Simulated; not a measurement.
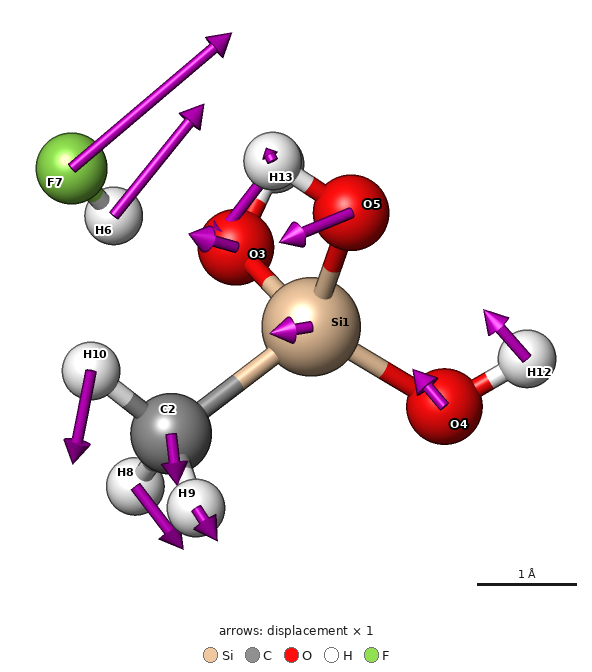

This is a relaxation of CH7FO3Si. The starting structure is drawn; purple arrows show the displacements, at their true length. The two geometries are superimposed by the best rigid fit.

The picture is a ball-and-stick view, seen at a tilt.

The run was meant to prepare an end point of a later path (reaction) calculation, from a guessed geometry; whether the relaxed structure still is that end point isn't judged here.

Theory: RKS LDA/def2-SVP.

Input file:
```yaml
crystal:
  periodic: [false, false, false]
  atoms:
    - { symbol: Si, position_ang: [0.074118, -0.119191, -0.673802] }
    - { symbol: C, position_ang: [0.709224, -1.055516, 0.796757] }
    - { symbol: O, position_ang: [-1.5136, 0.079776, -0.114677] }
    - { symbol: O, position_ang: [0.207709, -0.927932, -2.093915] }
    - { symbol: O, position_ang: [0.684547, 1.406707, -0.879962] }
    - { symbol: H, position_ang: [-0.854173, 0.688961, 1.293296] }
    - { symbol: F, position_ang: [-0.488631, 1.362669, 1.833882] }
    - { symbol: H, position_ang: [0.046091, -1.922449, 1.003128] }
    - { symbol: H, position_ang: [1.742234, -1.437389, 0.663666] }
    - { symbol: H, position_ang: [0.691679, -0.378233, 1.673825] }
    - { symbol: H, position_ang: [-2.04119, 0.784636, -0.54276] }
    - { symbol: H, position_ang: [0.18579, -0.396718, -2.910464] }
    - { symbol: H, position_ang: [0.556302, 1.914778, -0.048975] }
basis:
  gaussian: { orbitals: def2-SVP }
hamiltonian:
  xc: lda
relax:
  f_tol: 0.03
  max_steps: 50
```

Launched with:
```bash
dft run input.yaml --threads 4 --pin off --max-ram 5120MiB --backend cpu --events-out ev --progress --plain --runs-dir out
```

Q: Which element moves most?

A: Fluorine: up to 2.16 Å, against 1.48 Å for hydrogen.

Q: What did the optimiser do to the structure, and how much energy did it gain?

A: F7 moves most after the best rigid fit: 2.16 Å. By element the largest moves are F 2.16 Å, H 1.48 Å, O 0.90 Å, C 0.54 Å, Si 0.47 Å. Some distances before and after: O3–H6 1.670 → 1.457 Å, H6–F7 0.938 → 0.999 Å, Si1–O5 1.656 → 1.631 Å, Si1–O3 1.695 → 1.720 Å. Among the angles between lasting bonds that change: C2–Si1–O3 96.8° → 110.0°, O3–Si1–O4 114.8° → 106.5°, O4–Si1–O5 108.5° → 114.2°. Among other motions, groups turn about Si1–O3 by about 110°, Si1–O5 by about 80°, Si1–C2 by about 20°. After 27 accepted moves (34 points after the start) the energy has fallen by 9.40 kcal/mol. The largest force component goes from 1.2 to 0.023 eV/Å. The line search rejected the trial steps at points 4, 8, 14, 21, 22, 29, 30 of the run, counted from 0. The forces were under the threshold at step 15 (counted from 0), but the run went on from there. Cost: 57 s on 4 threads of Arm Neoverse N1, on a shared host, peak memory 0.17 GiB.
